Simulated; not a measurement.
# CH$_{5}$AlOS: what the fields show

Input

```
crystal:
  periodic: [false, false, false]
  atoms:
    - {symbol: Al, position_ang: [-0.247097, -0.222512, -0.465981]}
    - {symbol: C, position_ang: [0.748068, 0.878929, 0.778576]}
    - {symbol: S, position_ang: [-1.333791, -2.038057, 0.106051]}
    - {symbol: H, position_ang: [-0.988101, -1.926215, 1.399621]}
    - {symbol: O, position_ang: [-0.292099, 0.225412, -2.098669]}
    - {symbol: H, position_ang: [0.687539, 0.516222, 1.806691]}
    - {symbol: H, position_ang: [0.376717, 1.907586, 0.759137]}
    - {symbol: H, position_ang: [1.803869, 0.916327, 0.494771]}
    - {symbol: H, position_ang: [-0.755105, -0.257692, -2.780198]}
basis:
  gaussian: {orbitals: def2-TZVPP}
hamiltonian: {xc: pbe0, dispersion: d4}
output: {orbitals: {seedname: orbitals}}
```

Command:

```sh
dft run in.yaml --threads 4 --pin off --events-out ev --progress --plain --max-ram 9574MiB
```

The reactant side of a reaction path; geometry: PBE0-D4/def2-TZVP.

Level of theory: RKS PBE0-D4/def2-TZVPP.

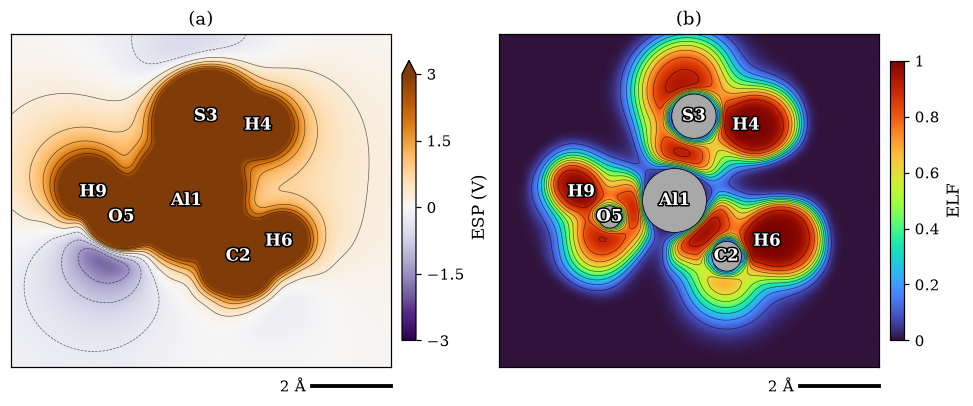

Figure 1. (a) molecular electrostatic potential; (b) electron localisation function on the plane of atoms C2, Al1 and S3. Grey discs cover the atomic cores in the ELF map.

Read the bonding off the picture.

- The section cuts through Al, C, S, H and O sites.
- Al–O (1.69 Å): the ELF peaks at about 0.90 in the valence shell of O, 0.7 Å from its nucleus, and is about 0.40 at the midpoint.
- C–Al (1.94 Å): the ELF peaks at about 0.95 between the atoms, as expected for a polar covalent bond.
- Al–S (2.19 Å): the ELF peaks at about 0.90 in the valence shell of S, 1.0 Å from its nucleus, and is about 0.90 at the midpoint.
- O–H (0.96 Å): the ELF climbs to about 1 towards the hydrogen, as it does in any bond to H: an ordinary covalent bond to hydrogen.
- C–H (1.09 Å): the ELF climbs to about 1 towards the hydrogen; a covalent bond by its length.
- The ELF also peaks beside O5 and S3, away from the bonds: lone-pair regions.
- In this plane, outside the dense part of the molecule, the potential is most negative (−1.9 V) near O5.

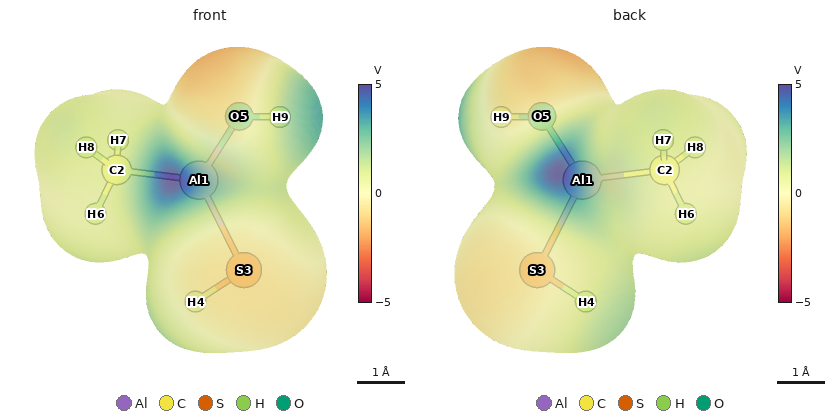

Figure 2. The molecular electrostatic potential painted on the density surface at 0.004 e/bohr³, seen from the front and from behind; the colour scale runs from red (negative) to blue (positive).

Where is the surface potential most negative and most positive?

The most negative region (about −1.7 V, or −39 kcal/mol for a unit charge) lies over O5, the most positive (about +4.6 V, or +106 kcal/mol for a unit charge) over Al1. O5 is a likely acceptor of a hydrogen bond.

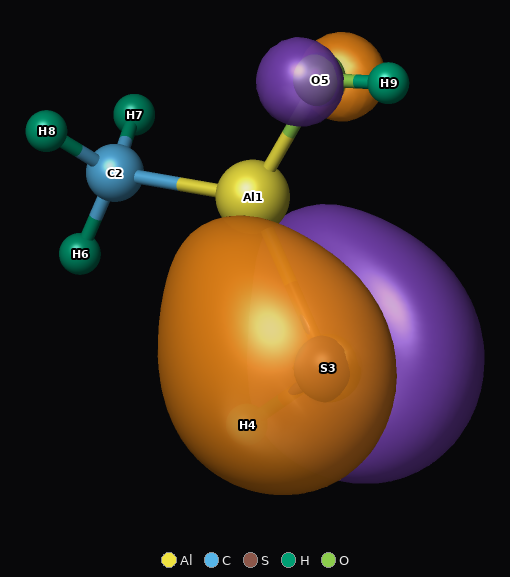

Figure 3. The HOMO at ±0.08 Å⁻³ᐟ² (orange and purple are the two phases), seen at a tilt.

What is the character of this orbital?

By Hirshfeld shares it lies mainly on S3 (about 80 %); largely a lone pair of S3. Its energy is −7.60 eV.

Cost: the PBE0-D4/def2-TZVPP run behind this (9 atoms in its input) needed 2.1 s of wall time on 4 threads of Arm Neoverse V1. The host was shared, and the program was a development build.
